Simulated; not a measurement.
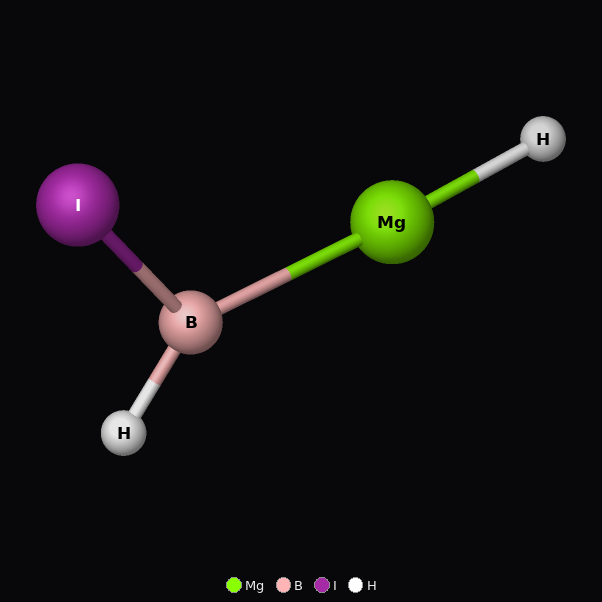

Geometry: moved along internal coordinates away from the minimum. Method: RKS PBE0-D4/def2-TZVPP, core potentials on I.

Predict the main results.

The species is BH2IMg (`[MgH][BH]I`).
- dipole moment: 1.03 D
- HOMO energy (Kohn–Sham orbital): −6.46 eV
- LUMO energy (Kohn–Sham orbital): −2.46 eV
- HOMO–LUMO gap: 4.00 eV

Run time: the run behind this (5 atoms in its input) took 3 s of wall time on 2 threads (processor not recorded). The program was a development build.
